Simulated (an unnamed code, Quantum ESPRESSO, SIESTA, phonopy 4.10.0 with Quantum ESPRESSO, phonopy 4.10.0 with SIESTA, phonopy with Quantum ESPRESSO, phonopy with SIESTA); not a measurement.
## BaHF (P3m1): what a setting does to phonons from forces

Which setting is enough for the force constants of BaHF (P3m1)?

Calculated with Quantum ESPRESSO 7.5; DFT PBE, plane waves, GBRV ultrasoft pseudopotentials (first level).

The structure was built from a prototype and need not be the compound's stable phase.

## (1) The structure

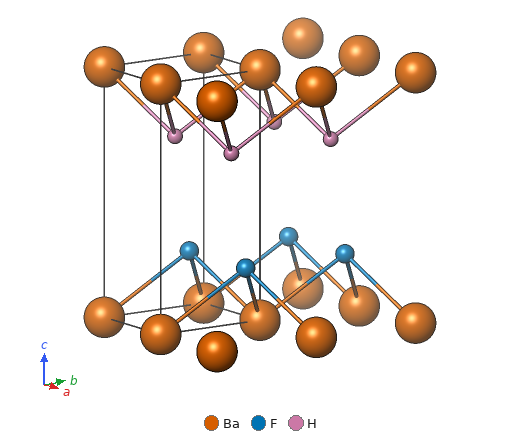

The cell as given, slightly off an axis (barium orange, fluorine blue, hydrogen pink). 2×2×1 cells are drawn. Bonds to atoms that aren't drawn are left out. Some periodic images of atoms are drawn too.

## (2) A first look

A cheap run with smearing and empty bands tells whether the crystal has a gap, which sets the smearing width and the k meshes later on.

This step: DFT PBE, scalar-relativistic, plane waves, PAW; PAW set soft_1 (unnamed code).

input.yaml reads:

```yaml
crystal:
  lattice:
    - [3.83955228, 0.0, 0.0]
    - [-1.91977614, 3.32514981, 0.0]
    - [0.0, 0.0, 6.14328365]
  atoms:
    - { symbol: Ba, position: [0.0, 0.0, 0.0] }
    - { symbol: F, position: [0.33333333, 0.66666667, 0.25] }
    - { symbol: H, position: [0.66666667, 0.33333333, 0.75] }
kpoints:
  mp_grid: { grid: [6, 6, 4] }
hamiltonian:
  xc: pbe
  pseudopotentials: { kind: paw, paw: { folder: soft_1 } }
scf:
  occupations: { method: gaussian, width: 0.1 }
output:
  forces: true
  stress: true
  eigenvalues: true
```

Started as:

```sh
$ dft run input.yaml --threads 4 --pin off --max-ram 9216MiB --backend cpu --events-out ev --progress --plain --runs-dir out
```

Numbers of over 12 decimals in the logs are rounded to 6 here.

What it wrote:

```text
Engine: dft, aarch64-unknown-linux-gnu
Pseudopotentials: kind: paw
Pseudopotential: Ba, paw, valence charge 10, recommended cutoff 420 eV (normal), soft_1/Ba.paw
Pseudopotential: F, paw, valence charge 7, recommended cutoff 420 eV (normal), soft_1/F.paw
Pseudopotential: H, paw, valence charge 1, recommended cutoff 420 eV (normal), soft_1/H.paw
Functional definition: PBE
  parameter kappa = 0.804
  parameter beta = 0.066725
  exchange = pbe_x(kappa = kappa, mu = beta*pi^2/3)
  correlation = pbe_c(beta = beta)
Crystal: 3 atoms, lattice volume = 78.432 Å³
Basis set: ecut = 420 eV, 1545 PW (Γ), exchange–correlation on 54×54×90 points (8 copies of the dense FFT grid, shifted against one another)
Bands: 13, of which v1, the nominal top of the filled ones, is band 9 counted from 1 (8 counted from 0)
Symmetry: 6 space group operations
Space group: P3m1 (ITA 156), of the structure as read, at distance tolerance 4.3e-5 Å
[...]
E_ewald      = -783.654345
  E_smearing   = -0.000000  (= −TS)
  E_closure    = -0.000000  (closes the sum)
  Σ components = -6776.371846   (vs F -6776.371846, Δ=0.00e0)
--- Forces (eV/Å), atoms counted from 1 ---
  atom   1  Ba    -0.00000000     0.00000000     0.51338602
  atom   2  F      0.00000000     0.00000000    -1.39907057
  atom   3  H     -0.00000000     0.00000000     0.88566080
  max |Σ_I F_I| component: 2.38e-5 eV/Å
--- Stress (GPa, compression-positive) ---
        3.803128       0.000000      -0.000000
        0.000000       3.803128      -0.000000
       -0.000000      -0.000000      -7.330619
  P = ⅓ Tr σ = 0.0919 GPa (0.919 kbar)
--- Band table (eV; the first three rows and the last of 24) ---
  k-point 0: bands = [... 5 lower, -0.7771, -0.5995, -0.5995, 1.4205, 5.6855, 7.2018, 7.2018, 8.2296]
  k-point 1: bands = [... 5 lower, -0.8160, -0.5995, -0.5995, 1.5584, 5.5749, 7.1984, 7.1984, 8.1472]
  k-point 2: bands = [... 5 lower, -0.8521, -0.5995, -0.5995, 1.7019, 5.4488, 7.1950, 7.1950, 8.0813]
  k-point 23: bands = [... 5 lower, -0.7918, -0.4845, -0.4634, 2.2653, 6.2267, 6.9170, 8.6508, 8.8260]
[key lines of the parts left out:]
SCF converged after 11 iterations
Free energy (F): -6776.371846 eV
Fermi energy:    3.606559 eV
```

Elapsed: 1.5 s, on 4 threads of Arm Neoverse V1, shared host; peak memory 0.4 GiB; 5.2 s of CPU time.

Worked out from the results:

| Property | Result |
| --- | --- |
| pressure | 0.09188 GPa |
| gap on the k-mesh | 2.684 eV |
| volume per atom | 26.14 Å³ |

A gap of 2.7 eV opens on this mesh, so the crystal is taken as an insulator; the start stands at 0.092 GPa.

## (3) The level's own cell, Quantum ESPRESSO PBE

A level has its own equilibrium cell, which is sought here; levels that aren't relaxed below take the first one's cell. Plane waves with GBRV ultrasoft potentials: the basis doesn't move with the atoms and converges with the cutoff.

This step: DFT PBE, plane waves, GBRV ultrasoft pseudopotentials (Quantum ESPRESSO 7.5).

relax.py reads:

```python
import os
import numpy as np
from ase.io import read, write
from ase.calculators.espresso import Espresso, EspressoProfile
from ase.constraints import FixSymmetry
from ase.optimize import BFGS
from ase.filters import FrechetCellFilter

def calculator(label):
    return Espresso(profile=EspressoProfile(command='mpirun -n 4 pw.x -nk 4', pseudo_dir=os.path.abspath('pseudo')), directory=label,
                    pseudopotentials={'Ba': 'Ba.upf', 'F': 'F.upf', 'H': 'H.upf'}, kpts=(6, 6, 4),
                    input_data=dict(ecutwfc=61.0, ecutrho=366.0, occupations='smearing', smearing='gaussian', degauss=0.002, conv_thr=1e-10,
                                    mixing_beta=0.7, electron_maxstep=200, tprnfor=True, tstress=True))

atoms = read('POSCAR')
atoms.set_constraint(FixSymmetry(atoms, symprec=1e-3))
atoms.calc = calculator('relax')
opt = BFGS(FrechetCellFilter(atoms), trajectory='relax.traj')
if not opt.run(fmax=0.002, steps=80):
    raise RuntimeError('relaxation not converged')
print('cell', atoms.cell.cellpar().round(4), 'volume per atom', round(atoms.get_volume() / len(atoms), 4))
```

POSCAR reads:

```
Ba F  H 
 1.0000000000000000
     3.8395522799999999    0.0000000000000000    0.0000000000000000
    -1.9197761400000000    3.3251498100000001    0.0000000000000000
     0.0000000000000000    0.0000000000000000    6.1432836499999999
 Ba  F   H  
   1   1   1
Direct
  0.0000000000000000  0.0000000000000000  0.0000000000000000
  0.3333333300000000  0.6666666700000001  0.2500000000000000
  0.6666666699999999  0.3333333300000000  0.7499999999999999
```

Started as:

```sh
$ python relax.py
```

What it wrote:

```text
[banners, grids, parts of the stress and lines that vanish by symmetry left out]
[clock times left out]
Step          Energy          fmax
BFGS:    0    -1636.554539        1.336952
BFGS:    1    -1636.624002        1.227712
BFGS:    2    -1637.120561        0.642572
BFGS:    3    -1637.300146        0.486946
[...]
BFGS:   15    -1637.366990        0.002027
BFGS:   16    -1637.366992        0.001873
cell [  4.2777   4.2777   5.2906  90.      90.     120.    ] volume per atom 27.9473
```

Relaxation path:

| step | energy less that of the first step (eV) | largest force (eV/Å) | volume (Å³) |
| --- | --- | --- | --- |
| 1 | 0.0000 | 1.3370 | 78.43 |
| 2 | -0.0695 | 1.2345 | 78.50 |
| 3 | -0.5660 | 0.4173 | 79.71 |
| 4 | -0.7456 | 0.1974 | 81.24 |
| 5 | -0.7989 | 0.1748 | 82.71 |
| 6 | -0.8037 | 0.1585 | 83.31 |
| 7 | -0.8051 | 0.1470 | 83.55 |
| 8 | -0.8091 | 0.0936 | 84.30 |
| 9 | -0.8107 | 0.0607 | 84.63 |
| 10 | -0.8111 | 0.0506 | 84.61 |
| 11 | -0.8112 | 0.0486 | 84.53 |
| 12 | -0.8115 | 0.0436 | 84.33 |
| 13 | -0.8118 | 0.0323 | 84.07 |
| 14 | -0.8122 | 0.0132 | 83.82 |
| 15 | -0.8124 | 0.0010 | 83.77 |
| 16 | -0.8125 | 0.0022 | 83.82 |
| 17 | -0.8125 | 0.0017 | 83.84 |

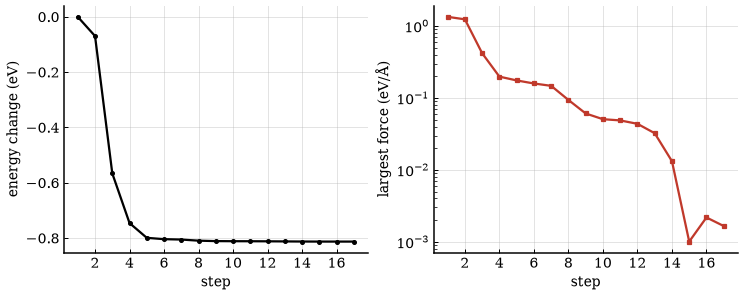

Energy and largest force along the relaxation.

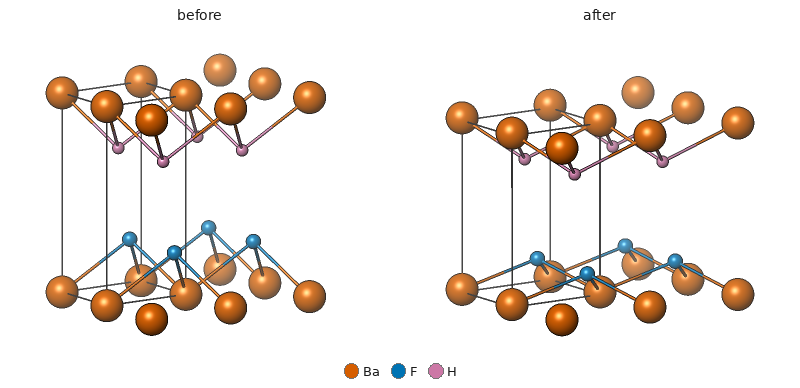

The structure before and after the relaxation, drawn at the same scale. Bonds to atoms that aren't drawn are left out.

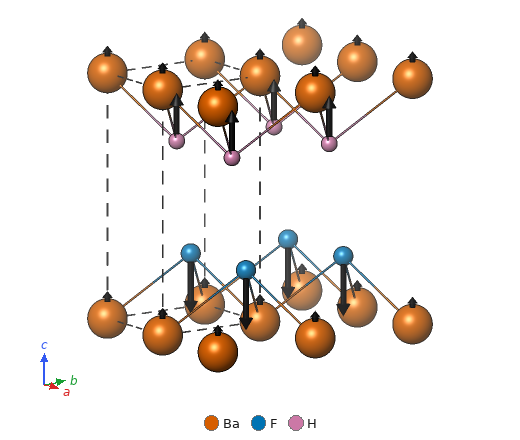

Displacements in the relaxation, exaggerated, measured against the changing cell; the longest in the cell stands for 0.40 Å. Bonds to atoms that aren't drawn are left out. 2×2×1 cells are drawn. Some periodic images of atoms are drawn too.

| cell as run | before | after | change |
| --- | --- | --- | --- |
| a (Å) | 3.840 | 4.278 | +11.4 % |
| b (Å) | 3.840 | 4.278 | +11.4 % |
| c (Å) | 6.143 | 5.291 | -13.9 % |
| volume (Å³/atom) | 26.14 | 27.95 | +6.9 % |

The atoms that moved most (Å, as changes of fractional coordinates times the final cell):

| atom | dx | dy | dz | length |
| --- | --- | --- | --- | --- |
| F2 | 0.000 | 0.000 | -0.396 | 0.396 |
| H3 | 0.000 | 0.000 | 0.314 | 0.314 |
| Ba1 | 0.000 | 0.000 | 0.082 | 0.082 |

Final coordinates:

```cif
data_structure
_symmetry_space_group_name_H-M 'P 1'
_symmetry_Int_Tables_number 1
_cell_length_a 4.2777
_cell_length_b 4.2777
_cell_length_c 5.2906
_cell_angle_alpha 90.000
_cell_angle_beta 90.000
_cell_angle_gamma 120.000
_cell_volume 83.84
loop_
_atom_site_label
_atom_site_type_symbol
_atom_site_fract_x
_atom_site_fract_y
_atom_site_fract_z
_atom_site_occupancy
Ba1 Ba 0.00000 0.00000 0.01554 1
F2 F 0.33333 0.66667 0.17515 1
H3 H 0.66667 0.33333 0.80930 1
```

Worked out from the results:

- volume per atom: 27.95 Å³

The cutoff is raised for this step, since the stress converges more slowly than the forces and a low one would shrink the cell.

## (4) Displaced cells, Quantum ESPRESSO PBE (own cell)

At the zone centre all cells move alike, so single atoms of the unit cell are moved, by 0.02 Å along the few directions that symmetry leaves unlike. A plane-wave run of another program serves as the yardstick of the series.

forces.py reads:

```python
import os
import numpy as np
from ase.io import read, write
from ase.calculators.espresso import Espresso, EspressoProfile
from glob import glob

def calculator(label):
    return Espresso(profile=EspressoProfile(command='mpirun -n 4 pw.x -nk 4', pseudo_dir=os.path.abspath('pseudo')), directory=label,
                    pseudopotentials={'Ba': 'Ba.upf', 'F': 'F.upf', 'H': 'H.upf'}, kpts=(6, 6, 4),
                    input_data=dict(ecutwfc=45.0, ecutrho=270.0, occupations='smearing', smearing='gaussian', degauss=0.002, conv_thr=1e-10,
                                    mixing_beta=0.7, electron_maxstep=200, tprnfor=True, tstress=False))

forces = []
for name in sorted(glob('POSCAR-*')):
    atoms = read(name, format='vasp')
    atoms.calc = calculator(name.replace('POSCAR', 'disp'))
    forces.append(atoms.get_forces())
    print(name, 'energy', round(atoms.get_potential_energy(), 6), 'eV  largest force', round(float(abs(forces[-1]).max()), 5), 'eV/A', flush=True)
np.save('forces.npy', np.array(forces))
```

POSCAR reads:

```
Ba F  H 
 1.0000000000000000
     4.2777175931781448    0.0000000000000000    0.0000000000000000
    -2.1388587965890724    3.7046121059078998    0.0000000000000000
     0.0000000000000000    0.0000000000000000    5.2906139999999997
 Ba  F   H  
   1   1   1
Direct
  0.0000000000000000  0.0000000000000000  0.0155411000000000
  0.3333333333333334  0.6666666666666667  0.1751548000000000
  0.6666666666666667  0.3333333333333334  0.8093041000000000
```

displace.py reads:

```python
import phonopy
from phonopy.interface.calculator import read_crystal_structure, write_supercells_with_displacements

cell, info = read_crystal_structure('POSCAR', interface_mode='vasp')
ph = phonopy.Phonopy(cell, supercell_matrix=[1, 1, 1], primitive_matrix='P')
ph.generate_displacements(distance=0.02)
write_supercells_with_displacements('vasp', ph.supercell, ph.supercells_with_displacements)
ph.save('phonopy_disp.yaml')
print(len(ph.supercells_with_displacements), 'displaced supercells of', len(ph.supercell), 'atoms')
```

Started as:

```sh
$ python displace.py
$ python forces.py
```

What it wrote:

```text
POSCAR-001 energy -1637.363618 eV  largest force 0.03973 eV/A
POSCAR-002 energy -1637.36361 eV  largest force 0.03841 eV/A
POSCAR-003 energy -1637.363648 eV  largest force 0.03472 eV/A
POSCAR-004 energy -1637.363606 eV  largest force 0.03707 eV/A
POSCAR-005 energy -1637.36377 eV  largest force 0.02122 eV/A
POSCAR-006 energy -1637.363825 eV  largest force 0.02021 eV/A
```

The largest force components lie between 0.020 and 0.040 eV/Å. The forces are taken at 45 Ry, well under the cutoff of the relaxation, so they carry a larger basis error.

## (5) From forces to phonons, Quantum ESPRESSO PBE (own cell)

Forces over shifts give the constants, symmetry fills in the rest, and the drift of the forces is removed so that the acoustic modes vanish at Γ.

phonons.py reads:

```python
import numpy as np
import phonopy

ph = phonopy.load('phonopy_disp.yaml', produce_fc=False, is_nac=False)
f = np.load('forces.npy')
ph.forces = f - f.mean(axis=1, keepdims=True)
ph.produce_force_constants()
ph.symmetrize_force_constants()
ph.run_qpoints([[0, 0, 0]])
print('THz', np.round(ph.qpoints.frequencies[0], 3))
ph.set_irreps([0, 0, 0], degeneracy_tolerance=0.05)
ph.show_irreps()
```

Started as:

```sh
$ python phonons.py
```

What it wrote:

```text
THz [-0.     0.     0.     4.646  6.103  6.103 17.143 20.112 20.112]

-------------------------------
  Irreducible representations
-------------------------------
q-point: [0. 0. 0.]
Point group: 3m
Point group at q-point: 3m

Original rotation matrices:

     1         2         3         4         5         6
 --------  --------  --------  --------  --------  --------
  1  0  0   0 -1  0  -1  1  0   0 -1  0  -1  1  0   1  0  0
  0  1  0   1 -1  0  -1  0  0  -1  0  0   0  1  0   1 -1  0
  0  0  1   0  0  1   0  0  1   0  0  1   0  0  1   0  0  1

Transformation matrix:

 1.000  0.000  0.000
 0.000  1.000  0.000
 0.000  0.000  1.000

Rotation matrices after transformation matrix:

     E        C3        C3        sgv       sgv       sgv
 --------  --------  --------  --------  --------  --------
  1  0  0   0 -1  0  -1  1  0   0 -1  0  -1  1  0   1  0  0
  0  1  0   1 -1  0  -1  0  0  -1  0  0   0  1  0   1 -1  0
  0  0  1   0  0  1   0  0  1   0  0  1   0  0  1   0  0  1

Character table:

  1 (  -0.000): Not found. Try adjusting tolerance value in IRREPS.
    ( 3,   0.0) ( 0,   0.0) ( 0,   0.0) ( 1,   0.0) ( 1,   0.0) ( 1,   0.0)

  4 (   4.646): A1
    ( 1,   0.0) ( 1,   0.0) ( 1,   0.0) ( 1,   0.0) ( 1,   0.0) ( 1,   0.0)

  5 (   6.103): E
    ( 2,   0.0) ( 1, 180.0) ( 1, 180.0) ( 0,   0.0) ( 0,   0.0) ( 0,   0.0)

  7 (  17.143): A1
    ( 1,   0.0) ( 1,   0.0) ( 1,   0.0) ( 1,   0.0) ( 1,   0.0) ( 1,   0.0)

  8 (  20.112): E
    ( 2,   0.0) ( 1, 180.0) ( 1, 180.0) ( 0,   0.0) ( 0,   0.0) ( 0,   0.0)
```

Numbers from this step:

* highest optical zone-centre mode (no LO-TO term): 670.9 cm⁻¹
* lowest optical zone-centre mode: 155.0 cm⁻¹

No LO-TO term; unit eigenvectors of the mass-weighted matrix. Modes at Γ, with each element's share of the kinetic energy:

| mode | frequency (cm⁻¹) | Ba % | F % | H % |
| --- | --- | --- | --- | --- |
| 1 | 0.0 | 87 | 12 | 1 |
| 2 | 0.0 | 87 | 12 | 1 |
| 3 | 0.0 | 87 | 12 | 1 |
| 4 | 155.0 | 13 | 86 | 1 |
| 5 | 203.6 | 13 | 87 | 1 |
| 6 | 203.6 | 13 | 87 | 1 |
| 7 | 571.8 | 0 | 2 | 98 |
| 8 | 670.9 | 0 | 1 | 99 |
| 9 | 670.9 | 0 | 1 | 99 |

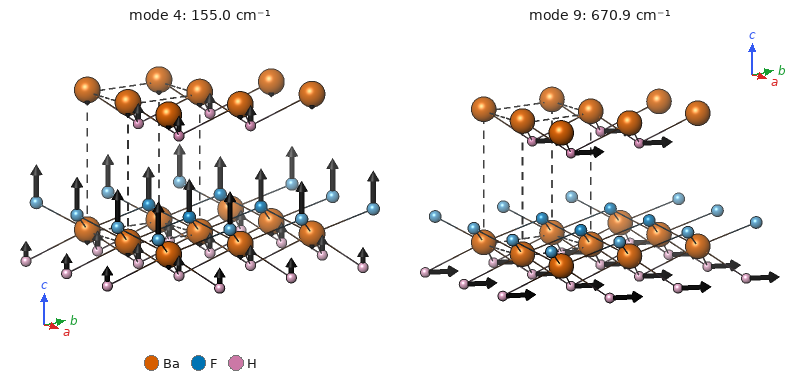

Displacement patterns of modes 4 and 9 at Γ; arrows are exaggerated. 2×2×1 cells are drawn. Some periodic images of atoms are drawn too.

The lowest optical mode at Γ lies at 155 cm⁻¹.

## (6) Displaced cells, shift 0.02 Å

A small shift can drown in the noise of the forces and a large one picks up anharmonic terms, so the shift is scanned. Strictly confined atomic orbitals (SZP) keep the basis small; forces then carry an error of the basis and a ripple from the real-space grid.

This step: DFT PBE, numerical atomic orbitals (SZP), PseudoDojo norm-conserving pseudopotentials converted to PSML (SIESTA 5.4.2).

forces.py reads:

```python
import os
import numpy as np
from ase.io import read, write
from ase.units import Rydberg
from ase.calculators.siesta import Siesta
from ase.calculators.siesta.parameters import Species
from glob import glob

def calculator(label):
    return Siesta(label='siesta', directory=label, command='mpirun -n 4 siesta < PREFIX.fdf > PREFIX.out', xc='PBE', basis_set='SZP',
                  energy_shift=0.002 * Rydberg, mesh_cutoff=800 * Rydberg, spin='non-polarized', pseudo_path=os.path.abspath('pseudo'), symlink_pseudos=True,
                  species=[Species(symbol=e, basis_set='SZP', pseudopotential=e + '.psml') for e in ['Ba', 'F', 'H']],
                  fdf_arguments={'kgrid.MonkhorstPack': ['6 0 0 0.0', '0 6 0 0.0', '0 0 4 0.0'], 'SCF.DM.Tolerance': 1e-6, 'MaxSCFIterations': 200, 'SCF.MustConverge': True,
                                 'ElectronicTemperature': '0.01 eV', 'SCF.Mixer.Weight': 0.2, 'SCF.Mixer.History': 8, 'Diag.ParallelOverK': True,
                                 'Grid.CellSampling': ['0.5 0.5 0.0', '0.5 0.0 0.5', '0.0 0.5 0.5']})

forces = []
for name in sorted(glob('POSCAR-*')):
    atoms = read(name, format='vasp')
    atoms.calc = calculator(name.replace('POSCAR', 'disp'))
    forces.append(atoms.get_forces())
    print(name, 'energy', round(atoms.get_potential_energy(), 6), 'eV  largest force', round(float(abs(forces[-1]).max()), 5), 'eV/A', flush=True)
np.save('forces.npy', np.array(forces))
```

POSCAR is that of step 4.

displace.py is that of step 4.

Started as:

```sh
$ python displace.py
$ python forces.py
```

What it wrote:

```text
POSCAR-001 energy -1451.663467 eV  largest force 0.61968 eV/A
POSCAR-002 energy -1451.674436 eV  largest force 0.57522 eV/A
POSCAR-003 energy -1451.678415 eV  largest force 0.56729 eV/A
POSCAR-004 energy -1451.659832 eV  largest force 0.62756 eV/A
POSCAR-005 energy -1451.665642 eV  largest force 0.60453 eV/A
POSCAR-006 energy -1451.673255 eV  largest force 0.58874 eV/A
```

The largest force components lie between 0.57 and 0.63 eV/Å.

## (7) Force constants by phonopy, shift 0.02 Å

phonons.py is that of step 5.

Started as:

```sh
$ python phonons.py
```

What it wrote:

```text
THz [-0.    -0.     0.     5.057  9.096  9.096 18.506 24.232 24.232]

-------------------------------
  Irreducible representations
-------------------------------
q-point: [0. 0. 0.]
Point group: 3m
Point group at q-point: 3m

Original rotation matrices:

     1         2         3         4         5         6
 --------  --------  --------  --------  --------  --------
  1  0  0   0 -1  0  -1  1  0   0 -1  0  -1  1  0   1  0  0
  0  1  0   1 -1  0  -1  0  0  -1  0  0   0  1  0   1 -1  0
  0  0  1   0  0  1   0  0  1   0  0  1   0  0  1   0  0  1

Transformation matrix:

 1.000  0.000  0.000
 0.000  1.000  0.000
 0.000  0.000  1.000

Rotation matrices after transformation matrix:

     E        C3        C3        sgv       sgv       sgv
 --------  --------  --------  --------  --------  --------
  1  0  0   0 -1  0  -1  1  0   0 -1  0  -1  1  0   1  0  0
  0  1  0   1 -1  0  -1  0  0  -1  0  0   0  1  0   1 -1  0
  0  0  1   0  0  1   0  0  1   0  0  1   0  0  1   0  0  1

Character table:

  1 (   0.000): Not found. Try adjusting tolerance value in IRREPS.
    ( 3,   0.0) ( 0,   0.0) ( 0,   0.0) ( 1,   0.0) ( 1,   0.0) ( 1,   0.0)

  4 (   5.057): A1
    ( 1,   0.0) ( 1,   0.0) ( 1,   0.0) ( 1,   0.0) ( 1,   0.0) ( 1,   0.0)

  5 (   9.096): E
    ( 2,   0.0) ( 1, 180.0) ( 1, 180.0) ( 0,   0.0) ( 0,   0.0) ( 0,   0.0)

  7 (  18.506): A1
    ( 1,   0.0) ( 1,   0.0) ( 1,   0.0) ( 1,   0.0) ( 1,   0.0) ( 1,   0.0)

  8 (  24.232): E
    ( 2,   0.0) ( 1, 180.0) ( 1, 180.0) ( 0,   0.0) ( 0,   0.0) ( 0,   0.0)
```

The highest optical mode goes from 671 cm⁻¹ in the first run to 808 cm⁻¹ in the same cell.

## (8) Side by side: Quantum ESPRESSO PBE GBRV ultrasoft 45 (own cell) and SIESTA PBE SZP, shift 0.02 A

Modes are matched by rank at each shared wavevector, so modes of unlike symmetry can be paired where their order differs.

Worked out from the results:

```yaml
root_mean_square_difference: 99.98 cm⁻¹
largest_difference: 137.5 cm⁻¹
```

Mode numbers are those of the first run; the acoustic modes at Γ are left out. Frequencies side by side, by row:

| q (reciprocal lattice) | mode | Quantum ESPRESSO PBE GBRV ultrasoft 45 (own cell) (cm⁻¹) | SIESTA PBE SZP, shift 0.02 A (cm⁻¹) |
| --- | --- | --- | --- |
| 0 0 0 | 4 | 155 | 168.7 |
| 0 0 0 | 5 | 203.6 | 303.4 |
| 0 0 0 | 6 | 203.6 | 303.4 |
| 0 0 0 | 7 | 571.8 | 617.3 |
| 0 0 0 | 8 | 670.9 | 808.3 |
| 0 0 0 | 9 | 670.9 | 808.3 |

The largest difference on the solved modes is 137.5 cm⁻¹, 20 % of the first level's highest frequency, between 671 and 808 cm⁻¹ as paired by rank.

## (9) Displaced cells, shift 0.001 Å

forces.py is that of step 6.

POSCAR is that of step 6.

Changes to displace.py since step 6:

```diff
@@ -5,3 +5,3 @@
 ph = phonopy.Phonopy(cell, supercell_matrix=[1, 1, 1], primitive_matrix='P')
-ph.generate_displacements(distance=0.02)
+ph.generate_displacements(distance=0.001)
 write_supercells_with_displacements('vasp', ph.supercell, ph.supercells_with_displacements)
```

Started as:

```sh
$ python displace.py
$ python forces.py
```

What it wrote:

```text
POSCAR-001 energy -1451.669531 eV  largest force 0.5978 eV/A
POSCAR-002 energy -1451.670079 eV  largest force 0.5956 eV/A
POSCAR-003 energy -1451.670269 eV  largest force 0.5952 eV/A
POSCAR-004 energy -1451.669341 eV  largest force 0.59817 eV/A
POSCAR-005 energy -1451.669616 eV  largest force 0.59709 eV/A
POSCAR-006 energy -1451.669996 eV  largest force 0.5963 eV/A
```

The largest force component is 0.60 eV/Å.

(Continued in part 2 of 2.)

[Host names and launcher messages were left out of these logs when they were recorded.]

[Logs are printed without paths, hosts, clocks, repeated set-up lines and the standing remarks that a program may print on its own settings, such as how far it seeks lower states.]

[Hosts, paths, dates, database ids (printed as entryN), source tags and the programs' standing remarks are cut or masked in the printed files.]
